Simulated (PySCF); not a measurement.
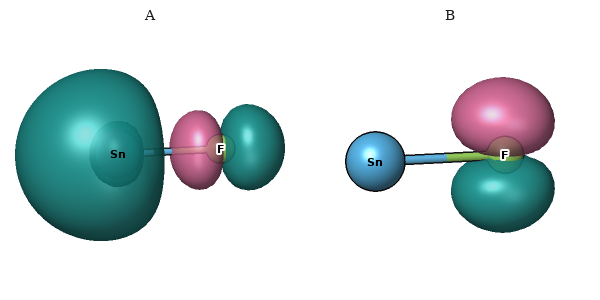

Figure. SnF (charge −1, triplet). Two frontier β-spin orbitals, each drawn at the value that holds 80 % of its norm (teal and pink are the two phases), in no order; of a degenerate pair one member is drawn.

Core potentials replace the inner electrons of Sn.

All numbers below come from PBE0/def2-TZVPPD, non-relativistic Hamiltonian with scalar-relativistic core potentials where named, at a bond length of 2.051 Å (PySCF 2.14.0).

Name the orbitals and rank them from lowest to highest energy.

Orbital B: π, occupied in this spin, −4.63 eV; mainly on F (100 %).
Orbital A: σ, occupied in this spin, −3.25 eV; mainly on Sn (70 %).
